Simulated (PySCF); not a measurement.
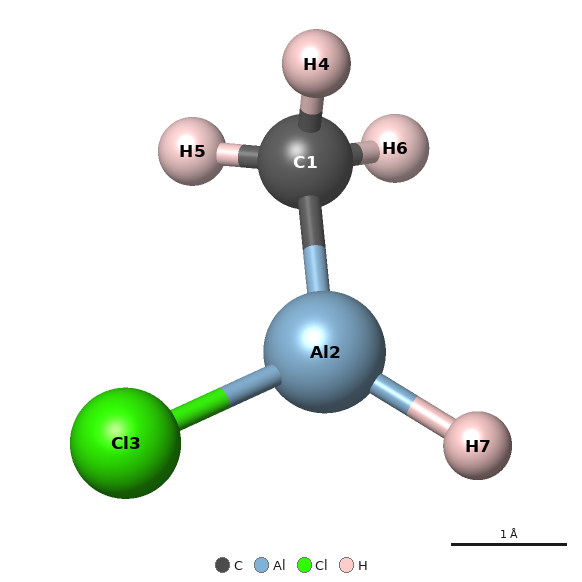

The atoms are numbered. The geometry was computed by an optimisation with PBE0-D3(BJ)/def2-SVP. No frequency run is at hand to confirm it as a minimum.

Estimate the angles Al2–C1–H4, Al2–C1–H5, Al2–C1–H6, H4–C1–H5, H4–C1–H6, H5–C1–H6, C1–Al2–Cl3, C1–Al2–H7, Cl3–Al2–H7.

| angle | degrees |
| --- | --- |
| Al2–C1–H4 | 109.7 |
| Al2–C1–H5 | 111.7 |
| Al2–C1–H6 | 112.6 |
| H4–C1–H5 | 106.8 |
| H4–C1–H6 | 107.1 |
| H5–C1–H6 | 108.7 |
| C1–Al2–Cl3 | 117.9 |
| C1–Al2–H7 | 126.0 |
| Cl3–Al2–H7 | 116.0 |

The PBE0-D3(BJ)/def2-SVP geometry optimisation behind this (7 atoms in its input) took 14 s on one thread of Arm Neoverse V1, with a peak memory of 0.3 GiB. The host was shared, so the time is rough.
